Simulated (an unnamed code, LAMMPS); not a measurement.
liquid HfO2 at 3173 K: Lowdin charge (valence less population).

Level of theory: Kohn-Sham DFT, PBE, PAW (set soft_2), plane waves, in the unnamed code. Settings: cutoff 420 eV, 1×1×1 k-mesh, Gaussian occupations, smearing width 0.05 eV, threads 8, repeats 1×1×1. One k-point samples the zone, so gaps and level spacings can miss the band edges. Only the Γ point is sampled in the main run, in a cell whose shortest periodic width is 12 Å. The levels lack spin–orbit coupling, which is large for the heavy elements here.

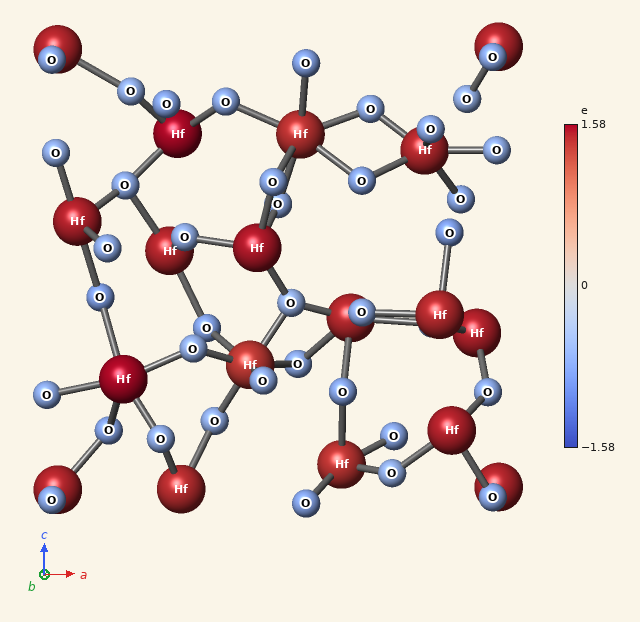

Atoms coloured by Lowdin charge (valence less population). Drawn is a slice 4 Å thick, seen along the normal of the ac plane. Bonds to atoms that aren't drawn are left out.

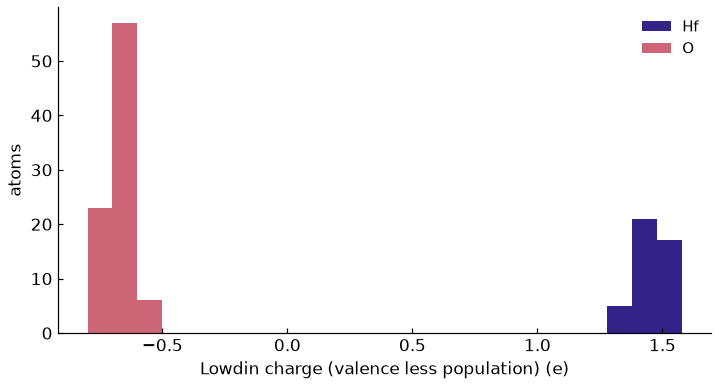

Lowdin charge (valence less population) as a stacked histogram.

Q: What are the main numbers here, and why do they look so?

Of the Lowdin charge (valence less population) by atom, the largest in size is 1.58 e, on Hf11; means by element: Hf 1.46, O -0.67. Electrons move towards the most electronegative element, O, which turns negative.

Measured cost of this study's runs, whether or not they are used above (HfO2, 129 atoms), on shared hosts:

| program | run | level | k-mesh | cutoff | hardware | wall time |
| --- | --- | --- | --- | --- | --- | --- |
| unnamed code | SCF and DOS | PBE | 1×1×1 | 420 eV | 8 threads of Arm Neoverse V1 | 84 s |
| unnamed code | SCF and DOS | PBE, low-accuracy support functions | 1×1×1 | 420 eV | 8 threads of Arm Neoverse V1 | 5.7 min |
| unnamed code | SCF and DOS | PBE | 1×1×1 | 1380 eV | 8 threads of Arm Neoverse V1 | 4 min |
| unnamed code | SCF and DOS | PBE | 2×2×2 | 420 eV | 8 threads of Arm Neoverse V1 | 17 min |
| unnamed code | SCF and DOS (altered settings) | PBE | 1×1×1 | 300 eV | 8 threads of Arm Neoverse V1 | 50 s |
| unnamed code | SCF and DOS | r2SCAN | 1×1×1 | 500 eV | 8 threads of Arm Neoverse V1 | 2.1 min |
| unnamed code | SCF and DOS | PBE+D4 | 1×1×1 | 420 eV | 8 threads of Arm Neoverse V1 | 78 s |

[Hosts, paths, dates, database ids (printed as entryN), source tags and the programs' standing remarks are cut or masked in the printed files.]
